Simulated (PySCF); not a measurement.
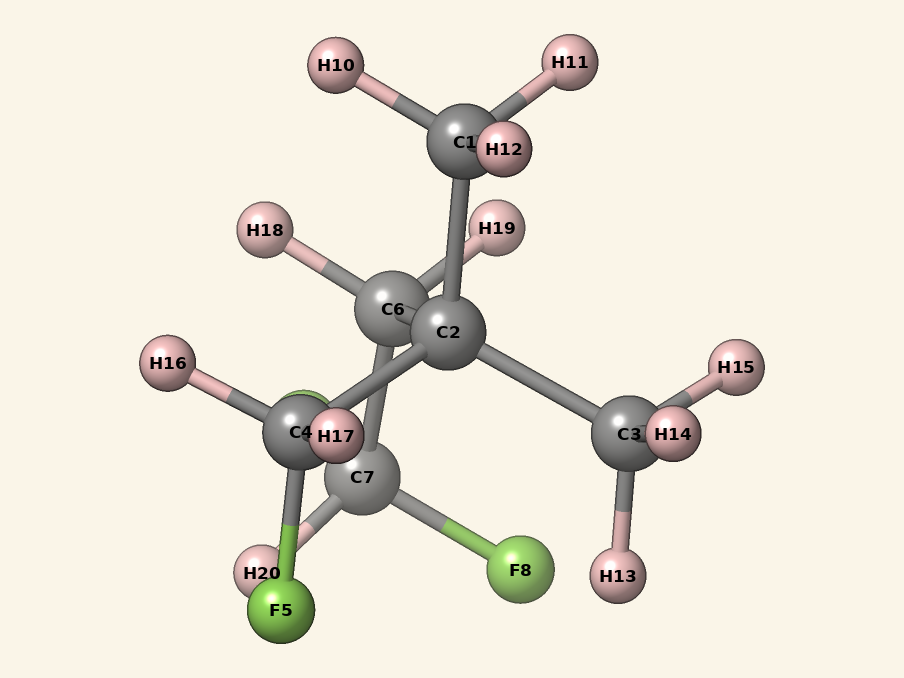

C6 lies behind C2. The molecule seen a little off the C2–C6 bond, C2 in front. Atoms fade into the background with distance from the viewer. The geometry was computed by an optimisation with PBE0-D3(BJ)/def2-SVP. No frequency run is at hand to confirm it as a minimum.

### What is the torsion angle C1–C2–C6–C7? The sign is positive where the front bond must turn clockwise to cover the back bond.

−179°, antiperiplanar (anti). The bonds about C2–C6 are staggered.

Timing: the PBE0-D3(BJ)/def2-SVP geometry optimisation behind this (20 atoms in its input) took 6.2 min on one thread of Arm Neoverse N1, with a peak memory of 0.76 GiB. The host was shared, so the time is rough.
